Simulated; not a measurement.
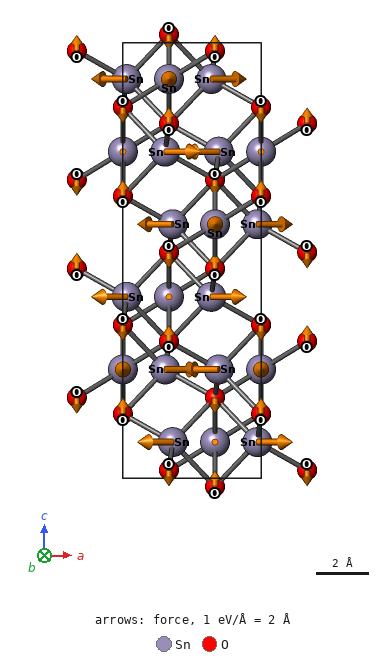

Starting geometry of crystalline Sn3O2 (built on the corundum_167 type) (coarse preliminary run) with the computed forces as orange arrows. Style: ball-and-stick. Shown: the conventional cell (3 times the calculation's cell), along the b axis. Lengths and directions refer to the drawn axes.

Case: anti-corundum type (R-3c, No. 167).

Method: DFT PBE, scalar-relativistic, plane waves, PAW. (plane-wave cutoff 420 eV; k-point mesh 3 × 3 × 3; occupations gaussian; smearing width 0.1 eV; no spin polarisation; cell and atoms relaxed; force threshold 0.04 eV/Å; at most 70 steps)

### Is this structure relaxed? If not, where do the atoms go?

It isn't relaxed: the largest force vector, on Sn atoms, is 0.80 eV/Å. The final displacements follow the starting forces only in part (cosine between the two patterns 0.49). The largest moves relative to the cell, 0.89 Å, are those of O atoms. Largest moves by element: O 0.89 Å, Sn 0.15 Å. The drawn cell changes as follows: a = b 6.200 → 5.626 Å (−9.3 %), c 16.927 → 21.458 Å (+26.8 %); the volume changes by +4.4 %. Near-neighbour distances that change, for instance: O–Sn 2.416 → 2.952 Å, O–Sn 2.568 → 2.278 Å. Among the angles between lasting bonds that change: O–Sn–O 84.7° → 69.5°, Sn–O–Sn 79.6° → 90.7°. The space group stays R-3c (No. 167). After 14 accepted moves (18 points after the start) the energy has fallen by 198 meV per atom. Largest force component: 0.8 eV/Å at the start, 0.015 eV/Å at the end. Pressure: 4.75 GPa at the start and 0.04 GPa at the end. The line search rejected the trial step at point 14 of the run, counted from 0. The SCF was repeated 3 times at an unchanged geometry on a basis and grid sized afresh for the cell, which shifted the energy by 19.8 meV per atom at most.

Cost: the PBE cell relaxation behind this (10 atoms in its input) needed 1.7 min of wall time on one thread of Intel Xeon Platinum 8375C (Ice Lake), with a peak memory of 0.56 GiB. Command: `dft run input.yaml --threads 1 --pin off --max-ram 2560MiB --backend cpu --events-out ev --progress --plain --runs-dir out`. The host was shared with other jobs. The program was a development build.
